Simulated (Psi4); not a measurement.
# SiHF (SMILES F[SiH]), step by step, part 2 of 2

Psi4 1.11. Earlier steps stand in the parts before.

### Step 4. The doublet cation: a structure relaxation at UPBEh-3c/def2-mSVP (density fitting) (run 3)

fhsi.py reads:

```python
import psi4

psi4.set_memory(1600000000)
psi4.set_num_threads(1)
psi4.core.set_output_file('fhsi.out', False)

m = psi4.geometry("""
1 2
F     -1.053297     0.019285    -0.591246
Si     0.253583     0.606382     0.171724
H      0.927327    -0.738374     0.478957
symmetry c1
""")

options = {'reference': 'uks'}
psi4.set_options(options)

E = psi4.optimize("pbeh-3c", molecule=m)
print(f'pbeh-3c energy: {E:.10f} Eh')
print(m.to_string(dtype='xyz', units='Angstrom'))
```

On the command line:

```console
python fhsi.py
```

fhsi.out:

```text
gradient() will perform analytic gradient computation.

   => Loading Basis Set <=

    Name: DEF2-MSVP
    Role: ORBITAL
    Keyword: BASIS

   => PBEH3C: Empirical Dispersion <=

        s6 =       1.000000
        s8 =       0.000000
        a1 =       0.486000
        a2 =       4.500000

         ---------------------------------------------------------
                                   SCF
                              UKS Reference
                        1 Threads,   1525 MiB Core
         ---------------------------------------------------------

  ==> Geometry <==

    Molecular point group: c1
    Full point group: Cs

    Geometry (in Angstrom), charge = 1, multiplicity = 2:

       Center              X                  Y                   Z               Mass
    ------------   -----------------  -----------------  -----------------  -----------------
         F           -0.929478390647    -0.326736627292    -0.000000000000    18.998403162730
         SI           0.583578759545     0.260970360041     0.000000000000    27.976926534650
         H            1.321524144561    -1.085182826671    -0.000000000000     1.007825032230

  Running in c1 symmetry.

  Rotational constants: A =      7.56934  B =      0.55100  C =      0.51361 [cm^-1]
  Rotational constants: A = 226923.15822  B =  16518.53724  C =  15397.68540 [MHz]
  Nuclear repulsion =   47.908282143617981

  Charge       = 1
  Multiplicity = 2
  Electrons    = 23
  Nalpha       = 12
  Nbeta        = 11

  ==> Algorithm <==

  SCF Algorithm Type is DF.
  DIIS enabled.
  MOM disabled.
  Fractional occupation disabled.
  Guess Type is SAD.
  Energy threshold   = 1.00e-08
  Density threshold  = 1.00e-08
  Integral threshold = 1.00e-12

  ==> Primary Basis <==

  Basis Set: DEF2-MSVP
    Blend: DEF2-MSVP
    Number of shells: 17
    Number of basis functions: 35
    Number of Cartesian functions: 37
    Spherical Harmonics?: true
    Max angular momentum: 2

  ==> DFT Potential <==

   => LibXC <=

    Version 7.1.2

   => Composite Functional: PBEH3C <=

    PBE Hybrid based 3C composite method with a small basis set, gCP and D3(BJ)

    Deriv               =              1
    GGA                 =           TRUE
    Meta                =          FALSE

    Exchange Hybrid     =           TRUE
    MP2 Hybrid          =          FALSE

   => Exchange Functionals <=

    0.5800     XC_GGA_X_PBE

   => Exact (HF) Exchange <=

    0.4200               HF

   => Correlation Functionals <=

    1.0000     XC_GGA_C_PBE

   => LibXC Density Thresholds  <==

    XC_GGA_C_PBE:  1.00E-12
    XC_GGA_X_PBE:  1.00E-15

   => Molecular Quadrature <=

    Radial Scheme          =       TREUTLER
    Pruning Scheme         =           NONE
    Nuclear Scheme         =       TREUTLER

    Blocking Scheme        =         OCTREE
    BS radius alpha        =              1
    Pruning alpha          =              1
    Radial Points          =             75
    Spherical Points       =            302
    Total Points           =          65191
    Total Blocks           =            551
    Max Points             =            255
    Max Functions          =             35
    Weights Tolerance      =       1.00E-15

   => Loading Basis Set <=

    Name: (DEF2-MSVP AUX)
    Role: JKFIT
    Keyword: DF_BASIS_SCF

  ==> Integral Setup <==

  DFHelper Memory: AOs need 0.003 GiB; user supplied 1.058 GiB.
  SCF_SUBTYPE=INCORE selected. In-core MEM_DF algorithm will be used.
  Using in-core AOs.

  ==> MemDFJK: Density-Fitted J/K Matrices <==

    J tasked:                   Yes
    K tasked:                   Yes
    wK tasked:                   No
    Memory [MiB]:              1083
    Algorithm:                 Core
    Schwarz Cutoff:           1E-12
    Mask sparsity (%):       0.3265
    Fitting Condition:        1E-10

   => Auxiliary Basis Set <=

  Basis Set: (DEF2-MSVP AUX)
    Blend: DEF2-UNIVERSAL-JKFIT
    Number of shells: 69
    Number of basis functions: 223
    Number of Cartesian functions: 268
    Spherical Harmonics?: true
    Max angular momentum: 4

  Cached 100.0% of DFT collocation blocks in 0.059 [GiB].

  Minimum eigenvalue in the overlap matrix is 3.5017133613E-02.
  Reciprocal condition number of the overlap matrix is 1.0961445914E-02.
    Using symmetric orthogonalization.

  ==> Pre-Iterations <==

  SCF Guess: Superposition of Atomic Densities via on-the-fly atomic UHF (no occupation information).

   -------------------------
    Irrep   Nso     Nmo
   -------------------------
     A         35      35
   -------------------------
    Total      35      35
   -------------------------

  ==> Iterations <==

                           Total Energy        Delta E     RMS |[F,P]|

   @DF-UKS iter SAD:  -388.82042644142854   -3.88820e+02   0.00000e+00
[... 3 lines left out ...]
   @DF-UKS iter   4:  -389.01682076488544   -4.66530e-04   2.05854e-04 DIIS/ADIIS
[... 3 lines left out ...]
   @DF-UKS iter   8:  -389.01692777165579   -1.51343e-07   1.31494e-06 DIIS
[... 3 lines left out ...]
   @DF-UKS iter  12:  -389.01692777885927   -7.38964e-13   4.22170e-09 DIIS
[... 11 lines left out ...]
   @S^2 Observed:                7.588705523E-01
[... 43 lines left out ...]
  @DF-UKS Final Energy:  -389.01692777885927
[... 6 lines left out ...]
    DFT Exchange-Correlation Energy =     -18.1740768028043078
[... 26 lines left out ...]
 Dipole X            :         -0.4794089            2.1284387            1.6490298
[... 113 lines left out ...]
	                                 ==> Convergence Check <==
[... 83 lines left out ...]
    Weights Tolerance      =       1.00E-15
[... 60 lines left out ...]
   @DF-UKS iter   2:  -389.02520318169985   -2.19545e-04   4.89626e-04 DIIS/ADIIS
[... 3 lines left out ...]
   @DF-UKS iter   6:  -389.02532282718454   -3.70669e-07   2.86714e-06 DIIS
[... 3 lines left out ...]
   @DF-UKS iter  10:  -389.02532284870375   -2.27374e-12   7.11561e-09 DIIS
[... 11 lines left out ...]
   @S^2 Observed:                7.565826560E-01
[... 10 lines left out ...]
  @DF-UKS Final Energy:  -389.02532284870375
[... 6 lines left out ...]
    DFT Exchange-Correlation Energy =     -18.1866287969243885
[... 26 lines left out ...]
 Dipole X            :         -0.6796835            2.2800111            1.6003276
[... 82 lines left out ...]
	                                 ==> Convergence Check <==
[... 72 lines left out ...]
    Weights Tolerance      =       1.00E-15
[... 23 lines left out ...]
   @DF-UKS iter   2:  -389.02596440557124   -3.51273e-05   1.37575e-04 DIIS/ADIIS
[... 3 lines left out ...]
   @DF-UKS iter   6:  -389.02597507961684   -5.06709e-08   7.69872e-07 DIIS
[... 3 lines left out ...]
  Energy and wave function converged.
[... 11 lines left out ...]
   @S   Expected:                5.000000000E-01
[... 13 lines left out ...]
    Nuclear Repulsion Energy =             49.6243793178916448
[... 3 lines left out ...]
    Empirical Dispersion Energy =           0.0022615662647737
[... 26 lines left out ...]
 Dipole Y            :          1.0019112           -0.7765960            0.2253152
[... 83 lines left out ...]
	Measures of convergence in internal coordinates in au.
[... 90 lines left out ...]
                           Total Energy        Delta E     RMS |[F,P]|
[... 4 lines left out ...]
   @DF-UKS iter   3:  -389.02599029880543   -1.28521e-07   7.37860e-06 DIIS
[... 3 lines left out ...]
   @DF-UKS iter   7:  -389.02599033651495   -3.46176e-11   2.13324e-08 DIIS
[... 11 lines left out ...]
   @S^2 Expected:                7.500000000E-01
[... 4 lines left out ...]
    Final Occupation by Irrep:
[... 12 lines left out ...]
    Two-Electron Energy =                 211.3929348623580893
[... 3 lines left out ...]
    Total Energy =                       -389.0259903365155196
[... 66 lines left out ...]
    Weights Tolerance      =       1.00E-15
[... 48 lines left out ...]
	  Convergence Criteria     1.00e-06 *    3.00e-04 *             o    1.20e-03 *             o
[... 86 lines left out ...]
   @DF-UKS iter   1:  -389.02599066487397    6.51156e-04   4.43971e-06 DIIS
[... 3 lines left out ...]
   @DF-UKS iter   5:  -389.02599068828550   -2.13106e-10   8.82467e-08 DIIS
[... 11 lines left out ...]
   @Spin Contamination Metric:   5.745529840E-03
[... 3 lines left out ...]
   @S   Observed:                5.000000000E-01
[... 11 lines left out ...]
    Alpha Virtual:

      13A     -0.355760    14A     -0.218330    15A     -0.153176
      16A     -0.045555    17A      0.129212    18A      0.143488
      19A      0.163111    20A      0.186747    21A      0.208358
[... 4 lines of this table left out ...]
      34A      2.653360    35A     32.513206

    Beta Occupied:

       1A    -67.149414     2A    -25.393789     3A     -5.914572
       4A     -4.209661     5A     -4.205041     6A     -4.199409
       7A     -1.606078     8A     -0.894001     9A     -0.798637
      10A     -0.796793    11A     -0.756237

    Beta Virtual:

      12A     -0.399900    13A     -0.329388    14A     -0.200080
      15A     -0.110220    16A     -0.031653    17A      0.158676
      18A      0.169236    19A      0.185769    20A      0.218747
[... 4 lines of this table left out ...]
      33A      1.294975    34A      2.659994    35A     32.516948

    Final Occupation by Irrep:
              A
    DOCC [    11 ]
    SOCC [     1 ]
    NA   [    12 ]
    NB   [    11 ]

  @DF-UKS Final Energy:  -389.02599068831194

   => Energetics <=

    Nuclear Repulsion Energy =             49.5047366974915661
    One-Electron Energy =                -631.7491153578878311
    Two-Electron Energy =                 211.4091387587334623
    DFT Exchange-Correlation Energy =     -18.1930119804699544
    Empirical Dispersion Energy =           0.0022611938208703
    VV10 Nonlocal Energy =                  0.0000000000000000
    Total Energy =                       -389.0259906883119356

  UHF NO Occupations:
  HONO-2 :   10  A 1.9998442
  HONO-1 :   11  A 1.9974050
  HONO-0 :   12  A 1.0000000
  LUNO+0 :   13  A 0.0025950
  LUNO+1 :   14  A 0.0001558
  LUNO+2 :   15  A 0.0001167
  LUNO+3 :   16  A 0.0000061

Computation Completed

Properties will be evaluated at   0.000000,   0.000000,   0.000000 [a0]

Properties computed using the SCF density matrix

 Multipole Moments:

 ------------------------------------------------------------------------------------
     Multipole            Electronic (a.u.)      Nuclear  (a.u.)        Total (a.u.)
 ------------------------------------------------------------------------------------

 L = 1.  Multiply by 2.5417464519 to convert [e a0] to [Debye]
 Dipole X            :         -0.7415979            2.3162153            1.5746174
 Dipole Y            :          1.0051069           -0.7777406            0.2273663
 Dipole Z            :         -0.0000000           -0.0000000           -0.0000000
 Magnitude           :                                                    1.5909480

 ------------------------------------------------------------------------------------

	total time  =          1 seconds =       0.02 minutes

         ------------------------------------------------------------
                                   SCF GRAD
         ------------------------------------------------------------

  ==> Geometry <==

    Molecular point group: c1
    Full point group: Cs

    Geometry (in Angstrom), charge = 1, multiplicity = 2:

       Center              X                  Y                   Z               Mass
    ------------   -----------------  -----------------  -----------------  -----------------
         F           -0.937762955930    -0.186354210772    -0.000000000000    18.998403162730
         SI           0.582288272827     0.163326037077     0.000000000000    27.976926534650
         H            1.513519140905    -1.020939230803    -0.000000000000     1.007825032230

  Nuclear repulsion =   49.504736697491566

   => Molecular Quadrature <=

    Radial Scheme          =       TREUTLER
    Pruning Scheme         =           NONE
    Nuclear Scheme         =       TREUTLER

    Blocking Scheme        =         OCTREE
    BS radius alpha        =              1
    Pruning alpha          =              1
    Radial Points          =             75
    Spherical Points       =            302
    Total Points           =          65202
    Total Blocks           =            549
    Max Points             =            256
    Max Functions          =             35
    Weights Tolerance      =       1.00E-15

  -Total Gradient:
     Atom            X                  Y                   Z
    ------   -----------------  -----------------  -----------------
       1        0.000095887878    -0.000023096620    -0.000000000000
       2       -0.000050419410    -0.000061263093     0.000000000000
       3        0.000027785611     0.000018103797     0.000000000000

	total time  =          1 seconds =       0.02 minutes

    			-----------------------------------------

    			 OPTKING 3.0: for geometry optimizations

    			        with contributions from

    			-----------------------------------------

	                            ===> Fragment 1 <==

	 Z (Atomic Numbers)          Masses                          Geom
	       9.000000            18.998403         -1.77211516 -0.35215842 -0.00000000
	      14.000000            27.976927          1.10036536  0.30864148  0.00000000
	       1.000000             1.007825          2.86013666 -1.92929554 -0.00000000

	 - Coordinate -           - BOHR/RAD -       - ANG/DEG -
	 R(1,2)           =         2.947508           1.559754
	 R(2,3)           =         2.846956           1.506544
	 B(1,2,3)         =         2.011039         115.224043

	        --- Internal Coordinate Step in ANG or DEG, aJ/ANG or AJ/DEG ---
	-------------------------------------------------------------------------------
	           Coordinate      Previous         Force          Change          New
	           ----------      --------        ------          ------        ------
	               R(1,2)       1.55975        0.00064        0.00010       1.55985
	               R(2,3)       1.50654        0.00017        0.00008       1.50663
	             B(1,2,3)     115.22404       -0.00000       -0.00949     115.21455
	-------------------------------------------------------------------------------

	                                 ==> Convergence Check <==

	Measures of convergence in internal coordinates in au.

	Criteria marked as inactive (o), active & met (*), and active & unmet ( ).

	----------------------------------------------------------------------------------------------
	   Step    Total Energy     Delta E     Max Force     RMS Force      Max Disp      RMS Disp
	----------------------------------------------------------------------------------------------
	  Convergence Criteria     1.00e-06 *    3.00e-04 *             o    1.20e-03 *             o
	----------------------------------------------------------------------------------------------
	     5    -389.02599069   -3.52e-07 *    7.75e-05 *    4.73e-05 o    1.90e-04 *    1.70e-04 o  ~
	----------------------------------------------------------------------------------------------

Next Geometry in Ang
	Fragment 1 (Ang)

	    F  -0.9377921177  -0.1864004682  -0.0000000000
	   Si   0.5823294558   0.1634215626   0.0000000000
	    H   1.5135071197  -1.0209884989  -0.0000000000

    Final optimized geometry and variables:
    Molecular point group: c1
    Full point group: Cs

    Geometry (in Angstrom), charge = 1, multiplicity = 2:

    F           -0.937762955930    -0.186354210772    -0.000000000000
    SI           0.582288272827     0.163326037077     0.000000000000
    H            1.513519140905    -1.020939230803    -0.000000000000

[set-up sections that repeat, and orbital energies of the middle runs, are left out above]
```

On the terminal:

```text
Some dependencies such as QCElemental have not yet finished migration to pydantic v2. If issues are encountered please downgrade pydantic or upgrade QCElemental as appropriate
Optimizer: Optimization complete!
pbeh-3c energy: -389.0259906883 Eh
3
1 2 FHSi
F                    -0.937762955930    -0.186354210772     0.000000000000
Si                    0.582288272827     0.163326037077     0.000000000000
H                     1.513519140905    -1.020939230803     0.000000000000
```

Run time: 14 s. Hardware: 1 thread of AMD EPYC 7B13 (Zen 3), shared host; peak memory 0.29 GiB.

Steps, from the record of the run:

| step | energy from the first frame kept (eV) | largest force (eV/Å) |
| --- | --- | --- |
| 0 | 0.0000 | 3.0456 |
| 1 | -0.2284 | 0.8764 |
| 2 | -0.2462 | 0.1866 |
| 3 | -0.2466 | 0.0256 |
| 4 | -0.2466 | 0.0051 |

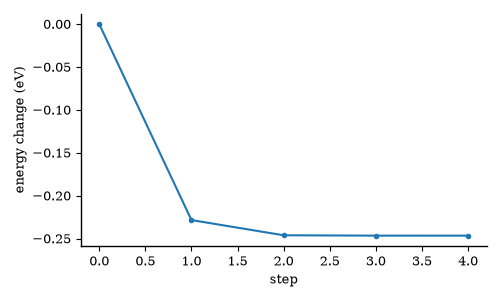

Energy along the run.

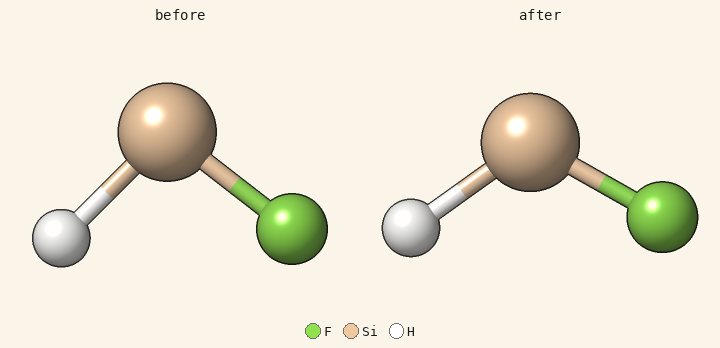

Before and after, at one scale.

After the run. Bond lengths: F1–Si2 1.560 Å, Si2–H3 1.507 Å. Angles: F1–Si2–H3 115.2°.

### Step 5. The energy at PBEh-3c/def2-mSVP (density fitting) (run 4)

fhsi.inp reads:

```
memory 1600 mb

molecule system {
  0 1
  F     -1.063650     0.159522    -0.589717
  Si     0.254631     0.508839     0.167213
  H      1.093390    -0.674197     0.575361
  units angstrom
}

set reference rks

E, wfn = energy('pbeh-3c', return_wfn=True)
```

On the command line:

```console
psi4 -i fhsi.inp -o fhsi.out -n 1
```

fhsi.out, cut to the lines that bear on the results:

```text
[...]
  Running in cs symmetry.
[...]
  Nuclear repulsion =   49.504752294573450
[...]
  Multiplicity = 1
[...]
  Nalpha       = 12
  Nbeta        = 12
[...]
    Number of basis functions: 35
[...]
   @DF-RKS iter   1:  -389.32607956172052   -4.39357e-01   1.13655e-02 DIIS/ADIIS
[...]
   @DF-RKS iter   7:  -389.35862650954789   -3.25207e-09   2.62511e-07 DIIS
[...]
    Orbital Energies [Eh]
    ---------------------
    Doubly Occupied:
       1Ap   -66.791813     2Ap   -25.112482     3Ap    -5.564024
       1App   -3.856602     4Ap    -3.853961     5Ap    -3.848817
       6Ap    -1.336974     7Ap    -0.627850     8Ap    -0.538827
       2App   -0.533531     9Ap    -0.484087    10Ap    -0.261267
[...]
  @DF-RKS Final Energy:  -389.35862650954789
   => Energetics <=
    Nuclear Repulsion Energy =             49.5047522945734499
    One-Electron Energy =                -639.2268898276633990
    Two-Electron Energy =                 218.7494899659087082
    DFT Exchange-Correlation Energy =     -18.3882401357824108
    Empirical Dispersion Energy =           0.0022611934157135
    VV10 Nonlocal Energy =                  0.0000000000000000
    Total Energy =                       -389.3586265095478893
[...]
 Multipole Moments:
 ------------------------------------------------------------------------------------
     Multipole            Electronic (a.u.)      Nuclear  (a.u.)        Total (a.u.)
 ------------------------------------------------------------------------------------
 L = 1.  Multiply by 2.5417464519 to convert [e a0] to [Debye]
 Dipole X            :         -2.1250269            2.3162152            0.1911882
 Dipole Y            :          0.4180996           -0.7777408           -0.3596412
 Dipole Z            :          0.0000000            0.0000000            0.0000000
 Magnitude           :                                                    0.4073018
[...]
```

It took 4.5 s on 1 thread of AMD EPYC 7B13 (Zen 3), shared host; peak memory 0.26 GiB.

### Step 6. Results

The summary covers parts 1 to 2.

```
                                                               quantity          value
                      run 1, PBEh-3c/def2-mSVP: total energy at the end  -389.37169 Eh
                                run 1, PBEh-3c/def2-mSVP: dipole moment         0.96 D
                                  run 1, PBEh-3c/def2-mSVP: HOMO energy       -7.70 eV
                                  run 1, PBEh-3c/def2-mSVP: LUMO energy       -2.00 eV
                                run 1, PBEh-3c/def2-mSVP: HOMO–LUMO gap        5.70 eV
                                    doublet cation, run 2: total energy  -389.01693 Eh
              doublet cation, run 2: HOMO energy (highest over α and β)      -17.05 eV
               doublet cation, run 2: LUMO energy (lowest over α and β)      -11.51 eV
                                            doublet cation, run 2: ⟨S²⟩          0.759
                         doublet cation, run 3: total energy at the end  -389.02599 Eh
              doublet cation, run 3: HOMO energy (highest over α and β)      -16.55 eV
               doublet cation, run 3: LUMO energy (lowest over α and β)      -10.88 eV
                                            doublet cation, run 3: ⟨S²⟩          0.756
                                 run 4, PBEh-3c/def2-mSVP: total energy  -389.35863 Eh
                                run 4, PBEh-3c/def2-mSVP: dipole moment         1.04 D
                                  run 4, PBEh-3c/def2-mSVP: HOMO energy       -7.11 eV
                                  run 4, PBEh-3c/def2-mSVP: LUMO energy       -1.87 eV
                                run 4, PBEh-3c/def2-mSVP: HOMO–LUMO gap        5.24 eV
adiabatic ionisation energy (to the doublet cation, no zero-point term)       9.407 eV
```

In words: The adiabatic ionisation energy (to the doublet cation, no zero-point term) is 9.41 eV (908 kJ/mol). The optimisation (run 1, PBEh-3c/def2-mSVP) took 4 steps and changed the energy by -0.025 eV. The optimisation (doublet cation, run 3) took 5 steps and changed the energy by -0.247 eV.
